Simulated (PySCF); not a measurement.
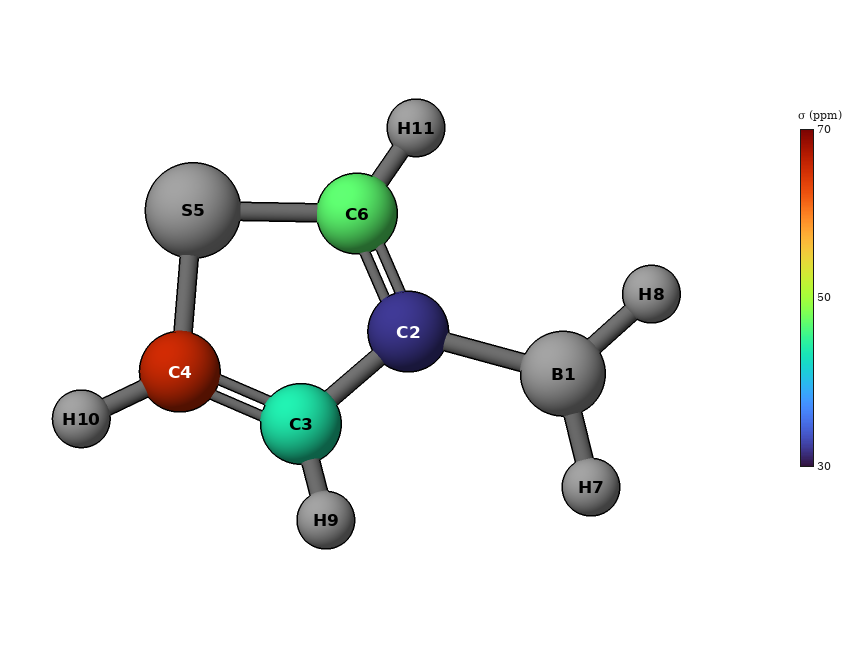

Atoms are coloured by their isotropic NMR shieldings (C only, the others grey). Geometry: a distorted geometry made from a computed GFN2-xTB structure, not a minimum. Level of theory: GIAO PBE0/pcSseg-1 NMR shielding, non-relativistic, gas phase (PySCF 2.14.0).

Question: Which C atom is the most shielded (lowest chemical shift)?

Answer: C4 (65.5 ppm).

Question: Which C atom is the least shielded (highest chemical shift)?

Answer: C2 (32.2 ppm).

Question: How wide is the range of C shifts?

Answer: 33.3 ppm.

Give the isotropic NMR shieldings of the C atoms atom by atom.

```tsv
atom	σ (ppm)
C2	32.2
C3	44.1
C4	65.5
C6	46.9
```

Run time: the PBE0/pcSseg-1 NMR shielding run behind this (11 atoms in its input) needed 9.3 s (wall time) on one thread (processor not recorded).
